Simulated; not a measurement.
# NiAl/GaN/TiN: predicting the conductance of a thicker barrier

**Method.** Plane waves with PAW datasets, PBE. Interfaces are relaxed in a short slab (with D3(BJ) where the barrier is layered), set between ideal electrode layers that go on as semi-infinite leads, and the zero-bias conductance G at 300 K comes from T(E) on a typed mesh. The error is the largest of the program's estimates from energy step, mesh, the leads' potential steps and neutrality; its separate bound for narrow resonances between the energies solved isn't counted and can be far larger. The lower electrode is NiAl (B2 001), the upper TiN (rock salt 001) and the barrier GaN (rock salt 001), on a net of side 3.019 Å; d is the distance between the electrodes' last planes.

Runs in hand:

```
planes in the barrier  d (Å)  G (S/m²)  error (%)  lead step (meV)
                    2   6.37   5.32e13         18               13
                    3   8.53   2.01e13         72               13
                    4  10.69   6.94e12         35               13
                    5  12.85   6.16e12         94               13
```

Q: A further run has 6 planes, d = 15.01 Å. Fit G ∝ exp(−βd) to the rows shown and predict its conductance.

Working: Take y = ln G: 31.60, 30.63, 29.57 and 29.45. The means are d = 9.61 Å and y = 30.31; Σ(Δd Δy) = −8.13 and Σ(Δd)² = 23.33, so the slope is −0.349 Å⁻¹ (β = 0.349 Å⁻¹). At d = 15.01 Å, y = 30.31 − 0.349 × 5.40 = 28.43, or G = 2.23e12 S/m².

Check: The run gave 3.49e12 S/m², with an error estimate of 98 % and a lead step of 13 meV. The prediction is 0.637 times that, too low by 36 %. That lies within the runs' own error estimates, carried through the fit.

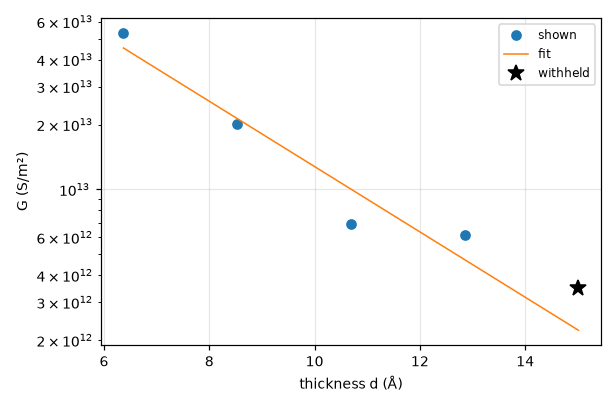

Fit and withheld run.

Caveats: The interfaces are ideal, one cell wide, strained to a common net and relaxed from one registry with their symmetry kept. PBE's gaps are too small, so true decay constants are likely larger where the Fermi level lies deep in a gap. No spin-orbit coupling, phonons, disorder or image charges enter. The rows shown are chosen by tests on error estimates (under 100 to 120 %), lead steps (under 150 meV, though the program warns over 25), intact interfaces and, for fits, a steady trend in the rows shown; the data set holds 414 series of this kind, and not all pass.

Wall times in the study that this comes from, which may hold more runs than are used here (PBE, cutoff 420 eV), all on 4 threads of Arm Neoverse V1, shared host:

| run | formula | atoms | k-mesh | wall time |
| --- | --- | --- | --- | --- |
| cell relaxation | AlNi | 2 | 12×12×11 | 4.9 s |
| relaxation of atoms | Ti2AlGa2NiN4 | 20 | 8×8×1 | 2 min |
| SCF and transmission | Ti12Al7Ga2Ni8N14 | 43 | 10×10×1 | 5.9 min |
| SCF and transmission | Ti12Al7Ga3Ni8N15 | 45 | 10×10×1 | 6.9 min |
| SCF and transmission | Ti12Al7Ga4Ni8N16 | 47 | 10×10×1 | 7.2 min |
| SCF and transmission | Ti12Al7Ga5Ni8N17 | 49 | 10×10×1 | 7.6 min |
| SCF and transmission | Ti12Al7Ga6Ni8N18 | 51 | 10×10×1 | 8.6 min |

[Logs are printed without paths, hosts, clocks, repeated set-up lines and the standing remarks that a program may print on its own settings, such as how far it seeks lower states.]
